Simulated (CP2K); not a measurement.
# A workflow on C3H5B (SMILES BCC#C)

Aim: a geometry optimisation (GFN2-xTB), then molecular dynamics (GFN2-xTB) of C3H5B. 

Program for the calculation: CP2K 2026.2.

5 further runs of the same task are left out: 3 that didn't finish, 2 set aside as unsound or not needed.

## (1) Starting point

C3H5B has 9 atoms, charge 0, and is taken as a singlet. As SMILES, `BCC#C`. The shape is that of a GFN2-xTB optimisation. The run starts from this shape.

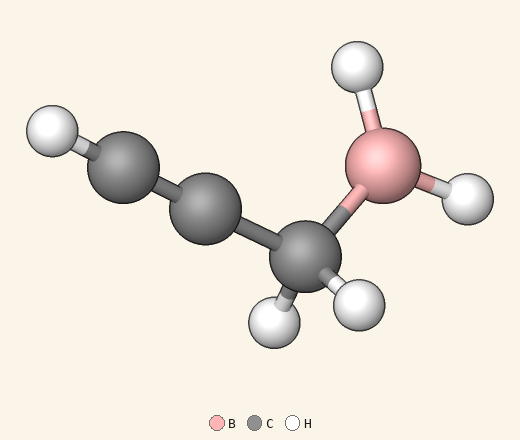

The structure, seen from a chosen angle (boron pink, carbon grey, hydrogen white).

## (2) A structure relaxation at GFN2-xTB (run 1)

File molecule.inp:

```
&GLOBAL
  PROJECT_NAME molecule
  RUN_TYPE GEO_OPT
  PRINT_LEVEL LOW
&END GLOBAL

&FORCE_EVAL
  METHOD Quickstep
  &DFT
    &QS
      METHOD XTB
      EPS_DEFAULT 1.0E-10
      &XTB
        GFN_TYPE TBLITE
        &TBLITE
          METHOD GFN2
        &END TBLITE
        CHECK_ATOMIC_CHARGES F
      &END XTB
    &END QS
    # no periodic images
    &POISSON
      PERIODIC NONE
      POISSON_SOLVER ANALYTIC
    &END POISSON
    &SCF
      SCF_GUESS ATOMIC
      EPS_SCF 1.0E-06
      MAX_SCF 150
      ADDED_MOS 2
      &DIAGONALIZATION
        ALGORITHM STANDARD
      &END DIAGONALIZATION
      &MIXING
        METHOD DIRECT_P_MIXING
        ALPHA 0.4
      &END MIXING
      &SMEAR ON
        METHOD FERMI_DIRAC
        ELECTRONIC_TEMPERATURE [K] 300
      &END SMEAR
    &END SCF
    &PRINT
      &MOMENTS
        PERIODIC F
        REFERENCE COM
        MAX_MOMENT 1
      &END MOMENTS
      &MULLIKEN OFF
      &END MULLIKEN
      &HIRSHFELD OFF
      &END HIRSHFELD
    &END PRINT
  &END DFT
  # atoms, cell and kinds
  &SUBSYS
    &CELL
      ABC 14.2 15 17.5
      PERIODIC NONE
    &END CELL
    &COORD
      B     -0.368630     0.926070    -1.143040
      C      0.257170    -0.371680    -0.514420
      C      0.158200    -0.484400     0.925690
      C      0.065960    -0.557500     2.116530
      H     -0.263000     1.093870    -2.296010
      H     -0.933830     1.707790    -0.483860
      H      1.313140    -0.453290    -0.799180
      H     -0.224840    -1.247600    -0.967140
      H     -0.004190    -0.613250     3.161430
    &END COORD
    &TOPOLOGY
      &CENTER_COORDINATES
      &END CENTER_COORDINATES
    &END TOPOLOGY
  &END SUBSYS
&END FORCE_EVAL

&MOTION
  &GEO_OPT
    OPTIMIZER BFGS
    MAX_ITER 100
    MAX_FORCE 4.5E-04
    RMS_FORCE 3.0E-04
  &END GEO_OPT
  &PRINT
    &TRAJECTORY
      &EACH
        GEO_OPT 1
      &END EACH
    &END TRAJECTORY
    &FORCES ON
      &EACH
        GEO_OPT 1
      &END EACH
    &END FORCES
    &RESTART OFF
    &END RESTART
    &RESTART_HISTORY OFF
    &END RESTART_HISTORY
  &END PRINT
&END MOTION
```

Launch:

```console
$ OMP_NUM_THREADS=1 cp2k.psmp -i molecule.inp > molecule.out 2>&1
```

What it wrote:

```text
CP2K| version string:                                       CP2K version 2026.2
[...]
 GLOBAL| Method name                                                        CP2K
[...]
 GLOBAL| Run type                                                        GEO_OPT
[...]
                             - Atoms:                                          9
[...]
                             - Spherical basis functions:                     21
[...]
 Number of electrons:                                                         20
[...]
  *** SCF run converged in    18 steps ***
[...]
 ENERGY| Total FORCE_EVAL ( QS ) energy [hartree]            -10.111756721711414
[...]
 OPT| Step number                                                              0
[...]
 OPT| Total energy [hartree]                                      -10.1117567217
[...]
 OPT| Step number                                                              6
[...]
 OPT| Total energy [hartree]                                      -10.1117793032
[...]
 OPT| Step number                                                              7
[...]
 OPT| Total energy [hartree]                                      -10.1117796099
[...]
 ***                    GEOMETRY OPTIMIZATION COMPLETED                      ***
[...]
  *** SCF run converged in     1 steps ***
[...]
  Fermi energy:                                                -0.29141397559520
[...]
 TB_DIPOLE| Moment [Debye]          0.16906412      -0.18090446      -0.84543302
 TB_DIPOLE| Derivative [a.u.]       0.00000000       0.00000000       0.00000000
 ENERGY| Total FORCE_EVAL ( QS ) energy [hartree]            -10.111779609938475
[...]
```

Wall time 0.42 s (1 thread of Arm Neoverse V1, shared host).

Step by step:

```csv
step,energy from the first frame kept (eV),largest force (eV/Å)
1,0.0000,0.0168
2,-0.0001,0.0133
3,-0.0002,0.0157
4,-0.0004,0.0185
5,-0.0005,0.0117
6,-0.0005,0.0054
7,-0.0005,0.0034
8,-0.0005,0.0034
```

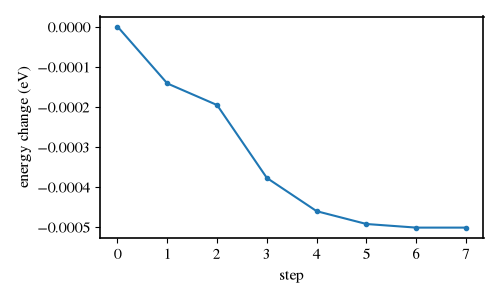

Energy along the run.

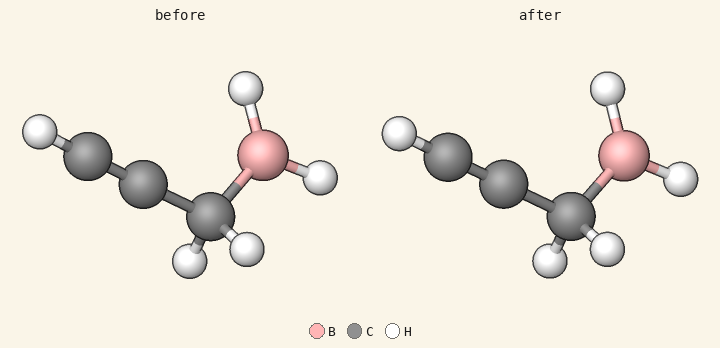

Before and after, at one scale.

After the run. Bond lengths: B1–C2 1.572 Å, C2–C3 1.448 Å, C3–C4 1.197 Å, B1–H5 1.170 Å, B1–H6 1.168 Å, C2–H7 1.097 Å, C2–H8 1.098 Å, C4–H9 1.049 Å. Some angles: B1–C2–C3 116.4°, C2–C3–C4 179.8°, B1–C2–H7 109.8°, B1–C2–H8 108.4°, C3–C2–H7 108.5°, C3–C2–H8 108.3°, C2–B1–H5 118.2°, C2–B1–H6 121.5°, C3–C4–H9 180.0°, H7–C2–H8 104.9°.

## (3) Molecular dynamics at GFN2-xTB (NVT dynamics, thermostat CSVR) (run 2)

File job.inp:

```
&FORCE_EVAL
  METHOD Quickstep
  &DFT
    CHARGE 0
    MULTIPLICITY 1
    &QS
      METHOD XTB
      EPS_DEFAULT 1.0E-10
      &XTB
        GFN_TYPE TBLITE
        &TBLITE
          METHOD GFN2
        &END TBLITE
        CHECK_ATOMIC_CHARGES F
      &END XTB
    &END QS
    # isolated system
    &POISSON
      PERIODIC NONE
      POISSON_SOLVER ANALYTIC
    &END POISSON
    # SCF settings
    &SCF
      SCF_GUESS ATOMIC
      EPS_SCF 1.0E-06
      MAX_SCF 150
      ADDED_MOS 2
      &DIAGONALIZATION
        ALGORITHM STANDARD
      &END DIAGONALIZATION
      &MIXING
        METHOD DIRECT_P_MIXING
        ALPHA 0.4
      &END MIXING
      &SMEAR ON
        METHOD FERMI_DIRAC
        ELECTRONIC_TEMPERATURE [K] 300
      &END SMEAR
    &END SCF
    # extra output
    &PRINT
      &MOMENTS
        PERIODIC F
        REFERENCE COM
        MAX_MOMENT 1
      &END MOMENTS
      &MULLIKEN OFF
      &END MULLIKEN
      &HIRSHFELD OFF
      &END HIRSHFELD
    &END PRINT
  &END DFT
  &SUBSYS
    # box in angstrom
    &CELL
      ABC [angstrom] 14.2 15 17.5
      PERIODIC NONE
    &END CELL
    &COORD
      B      6.541322     8.199074     7.165989
      C      7.165465     6.907430     7.809353
      C      7.066813     6.794772     9.249267
      C      6.983001     6.705973    10.439752
      H      6.645456     8.347675     6.010191
      H      5.977723     8.992084     7.812497
      H      8.221090     6.823282     7.524603
      H      6.682325     6.029869     7.360914
      H      6.909890     6.628997    11.483045
    &END COORD
    &TOPOLOGY
      &CENTER_COORDINATES
      &END CENTER_COORDINATES
    &END TOPOLOGY
  &END SUBSYS
&END FORCE_EVAL
# ionic moves
&MOTION
  &MD
    ENSEMBLE NVT
    STEPS 30
    TIMESTEP 0.25
    TEMPERATURE 800
    &THERMOSTAT
      TYPE CSVR
      REGION GLOBAL
      &CSVR
        TIMECON [fs] 50
      &END CSVR
    &END THERMOSTAT
  &END MD
  &PRINT
    &TRAJECTORY
      &EACH
        MD 1
      &END EACH
    &END TRAJECTORY
    &FORCES ON
      &EACH
        MD 1
      &END EACH
    &END FORCES
    &RESTART OFF
    &END RESTART
    &RESTART_HISTORY OFF
    &END RESTART_HISTORY
  &END PRINT
&END MOTION
&GLOBAL
  PROJECT job
  RUN_TYPE MD
  PRINT_LEVEL LOW
  SEED 1508
&END GLOBAL
```

Launch:

```console
$ OMP_NUM_THREADS=1 cp2k.psmp -i job.inp > job.out 2>&1
```

What it wrote:

```text
CP2K| version string:                                       CP2K version 2026.2
[...]
 GLOBAL| Method name                                                        CP2K
[...]
 GLOBAL| Run type                                                             MD
[...]
                             - Atoms:                                          9
[...]
                             - Spherical basis functions:                     21
[...]
 Number of electrons:                                                         20
[...]
  *** SCF run converged in    18 steps ***
[...]
 ENERGY| Total FORCE_EVAL ( QS ) energy [hartree]            -10.111779609883383
[...]
 MD| Step number                                                               1
[...]
  *** SCF run converged in     9 steps ***
[...]
  Fermi energy:                                                -0.28571527331838
[...]
 TB_DIPOLE| Moment [Debye]          0.29836064      -0.57750872      -0.59338879
 TB_DIPOLE| Derivative [a.u.]      -0.00000795      -0.00002372      -0.00013833
 ENERGY| Total FORCE_EVAL ( QS ) energy [hartree]            -10.091652822248422
[...]
 MD| Temperature [K]                             443.943658           570.461440
[...]
```

Wall time 1 s (1 thread of Arm Neoverse V1, shared host).

The path in brief:

```csv
step,potential energy change (eV),largest force (eV/Å),temperature (K)
0,0.0000,0.0034,800
2,0.0190,0.7743,781
4,0.0722,1.4966,731
6,0.1480,2.1452,644
8,0.2294,2.7067,539
10,0.2916,3.1286,483
12,0.3286,3.4447,488
14,0.3392,3.6355,511
16,0.3331,3.6918,551
18,0.3257,3.6122,512
20,0.3279,3.3929,578
22,0.3492,3.0730,591
24,0.3880,3.4684,557
26,0.4403,3.7919,539
28,0.4970,4.0199,505
30,0.5477,4.1435,444
```

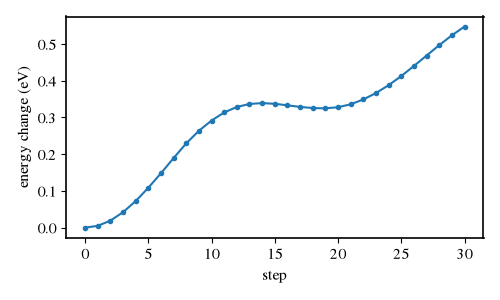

Energy along the run.

## (4) Results

| quantity | value |
| --- | --- |
| run 1, GFN2-xTB: total energy at the end | -10.11178 Eh |
| run 1, GFN2-xTB: dipole moment (from atomic charges alone) | 0.88 D |
| run 2, GFN2-xTB: potential energy of the last frame | -10.09165 Eh |

The dipole (run 1, GFN2-xTB) comes from point charges on the atoms alone, without atomic dipoles, so it is partial. The optimisation (run 1, GFN2-xTB) took 7 steps and changed the energy by -0.001 eV. The run spans only 8 fs, so it is not equilibrated: the temperature averages 539 K over its second half, against 800 K at the start, as kinetic energy flows into the vibrations of a start near a minimum.
